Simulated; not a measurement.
CH5AlB (doublet)

```yaml
atoms:
  - { symbol: C, position_ang: [1.0683, 1.6409, -0.1419] }
  - { symbol: Al, position_ang: [-0.2823, 1.5498, -1.6250] }
  - { symbol: B, position_ang: [0.2376, 2.4872, 0.8090] }
  - { symbol: H, position_ang: [0.2624, 3.6985, 0.7423] }
  - { symbol: H, position_ang: [-0.5408, 1.9675, 1.5812] }
  - { symbol: H, position_ang: [1.2515, 0.5827, 0.1065] }
  - { symbol: H, position_ang: [1.9511, 2.0914, -0.6244] }
  - { symbol: H, position_ang: [-1.7146, 2.2678, -1.5259] }
```

Geometry: PBE0-D3(BJ)/def2-SVP.

Method: isolated molecule in a Gaussian basis; Kohn-Sham density functional theory, functional PBE0.

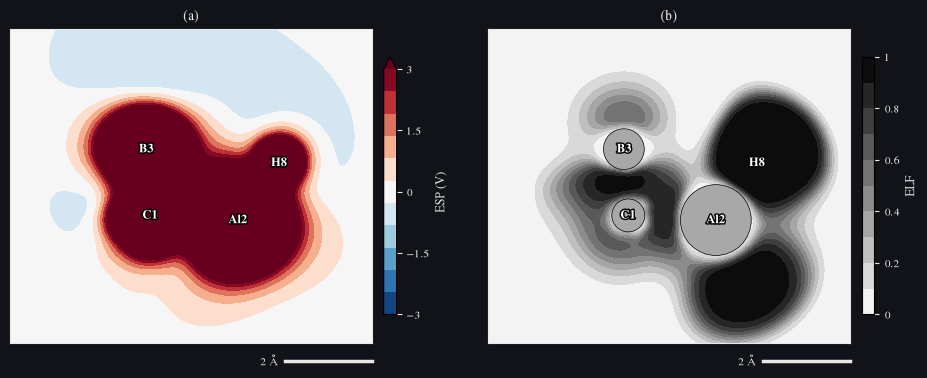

Figure 1. (a) molecular electrostatic potential; (b) ELF on the plane of atoms Al2, C1 and B3. Grey discs cover the atomic cores in the ELF map.

What does the map show?

Answer.
- Atoms in the plane: C, Al, B and H.
- C–B (1.52 Å): the ELF peaks at about 0.95 between the atoms; a covalent bond.
- C–Al (2.01 Å): the ELF peaks at about 0.90 between the atoms: a shared but strongly polarised pair.
- Al–H (1.61 Å): the ELF climbs to about 1 towards the hydrogen.
- In this plane, outside the dense part of the molecule, the potential is most negative (−0.8 V) near H4, which lies off the plane.

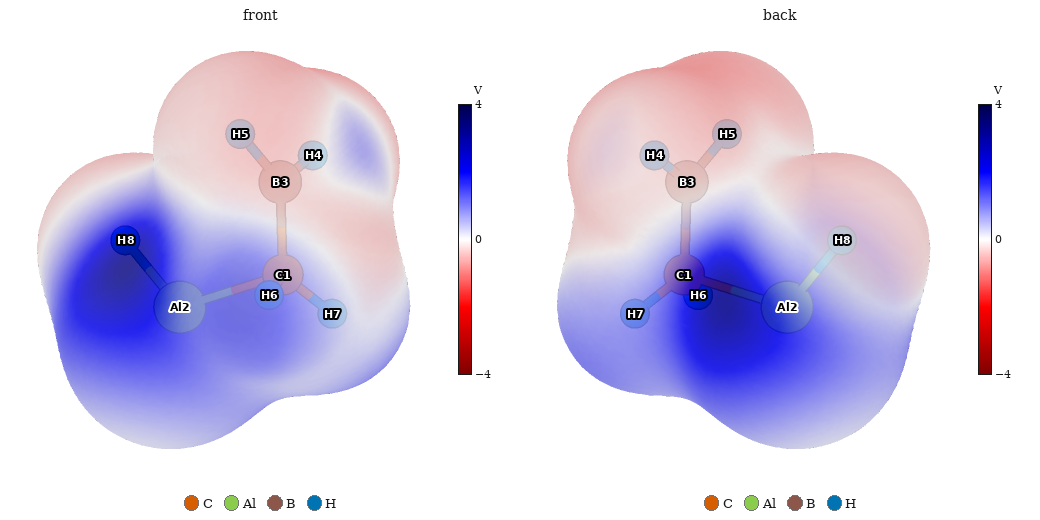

Figure 2. The molecular electrostatic potential painted on the density surface at 0.002 e/bohr³, seen from the front and from behind; red is negative and blue positive.

Where is the surface potential most negative and most positive?

Answer. The most negative region (about −0.7 V) lies over H5, the most positive (about +3.2 V) over Al2.

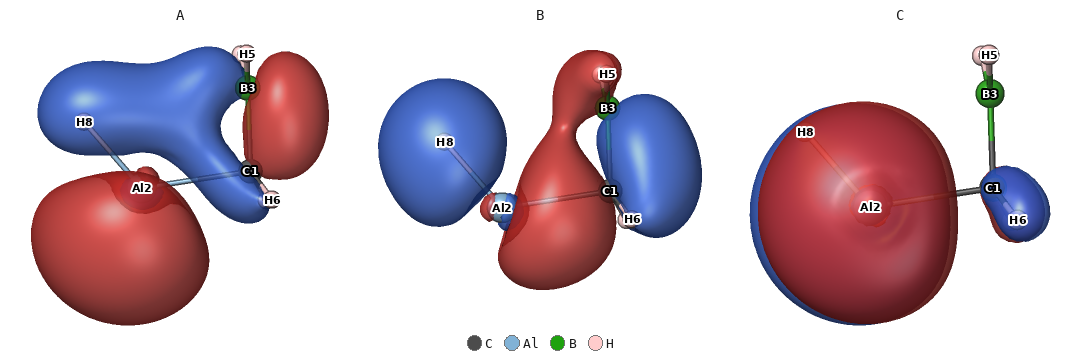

Figure 3. Three frontier orbitals at ±0.08 Å⁻³ᐟ² (red and blue are the two phases), in no order.

Order the three orbitals by energy and name them. All are α orbitals.

Answer. B is the HOMO−1 (α) (−8.40 eV). It lies mainly on C1 (about 35 %), Al2 (about 25 %), H8 (about 25 %) and B3 (about 10 %). A is the HOMO (α) (−5.76 eV). By Hirshfeld shares it lies mainly on Al2 (about 70 %), B3 (about 10 %), C1 (about 10 %) and H8 (about 10 %). C is the LUMO (α) (−2.00 eV). By Hirshfeld shares it lies mainly on Al2 (about 85 %).

What is the gap between the highest occupied and lowest empty α orbitals?

Answer. 3.76 eV between the orbital energies.

The run behind this (8 atoms in its input) took 8.1 s of wall time on one thread of Intel Xeon at 2.7 GHz. Command: `dft run input.yaml --threads 1 --pin off --max-ram 2610MiB --events-out events.jsonl --progress --plain --runs-dir runs`. The host was shared, and the program was a development build.
